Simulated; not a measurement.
AlFH$_{2}$O

```
atom    x (Å)    y (Å)    z (Å)
  Al  -0.0565  -0.0754  -0.0714
   F   0.1607  -0.0316   1.5549
   O   1.2527  -0.4364  -1.0704
   H   2.1327  -0.6219  -0.7536
   H  -1.4577   0.2135  -0.6844
```

Computed with an electronic-structure code, RKS BHLYP-D4/6-31G*.

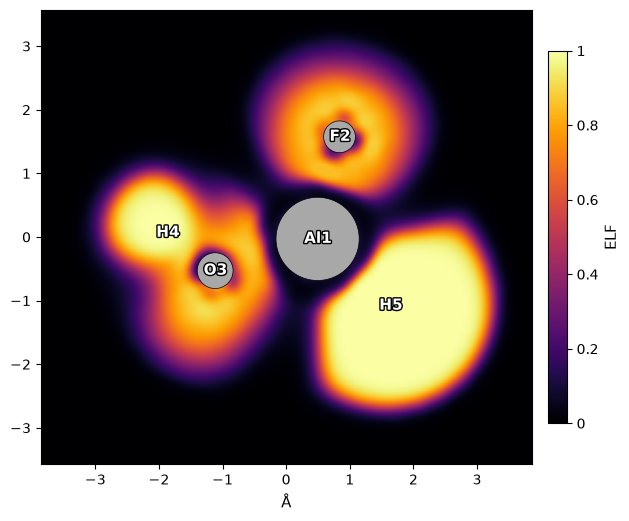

Figure 1. ELF on the molecular plane. Grey discs cover the atomic cores.

Q: What does the map show?

A:
- The plane passes through Al, F, O and H nuclei.
- Al–F (1.64 Å): the ELF peaks at about 0.85 in the valence shell of F, 0.6 Å from its nucleus, and is about 0.25 at the midpoint.
- Al–O (1.69 Å): the ELF peaks at about 0.85 in the valence shell of O, 0.6 Å from its nucleus, and is about 0.40 at the midpoint.
- O–H (0.95 Å): the ELF climbs to about 1 towards the hydrogen, as it does in any bond to H (an ordinary covalent bond to hydrogen).
- Al–H (1.56 Å): the ELF climbs to about 1 towards the hydrogen.
- The ELF also peaks beside O3 and F2, away from the bonds: lone-pair regions.

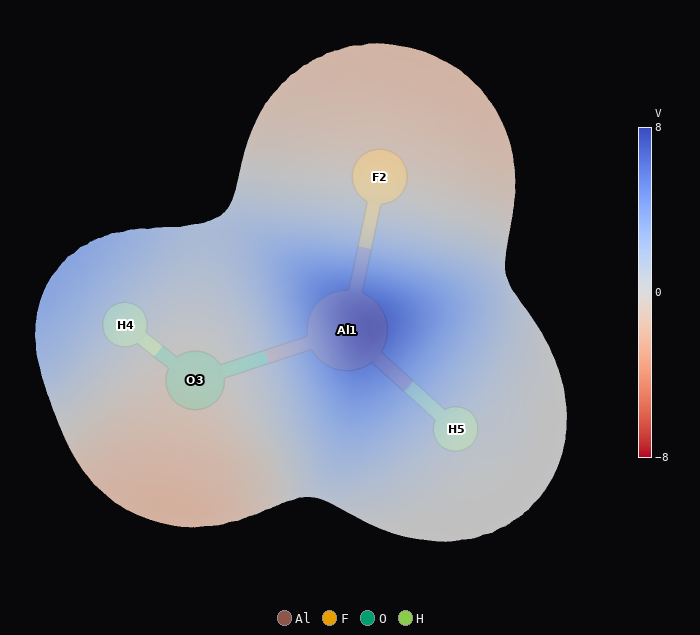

Figure 2. The molecular electrostatic potential painted on the density surface at 0.004 e/bohr³, seen at a tilt; the colour scale runs from red (negative) to blue (positive).

Q: Which sites attract a positive test charge, and which a negative one?

A: A positive charge is drawn to the negative regions and a negative charge to the positive ones. The most negative region (about −1.7 V, or −39 kcal/mol for a unit charge) lies over O3, the most positive (about +6.8 V, or +157 kcal/mol for a unit charge) over Al1. O3 is a likely acceptor of a hydrogen bond.

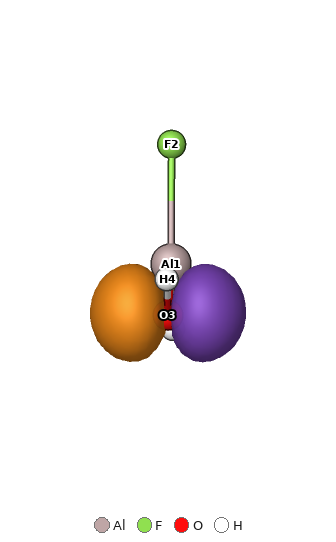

Figure 3. The HOMO at ±0.3 Å⁻³ᐟ² (orange and purple are the two phases), seen at an oblique angle.

Q: Describe this orbital and give its energy.

A: Its weight (Hirshfeld) is mainly on O3 (about 80 %); it changes sign across the molecular plane (π type). Its energy is −10.89 eV.

Timing: the BHLYP-D4/6-31G* relaxation behind this (5 atoms in its input) took 17 s on one thread of Intel Xeon Platinum 8375C (Ice Lake), with a peak memory of 0.14 GiB. Launch command: `dft run input.yaml --threads 1 --pin off --max-ram 2048MiB --backend cpu --events-out ev --progress --plain --runs-dir out`. The host was shared with other jobs. The program was a development build.
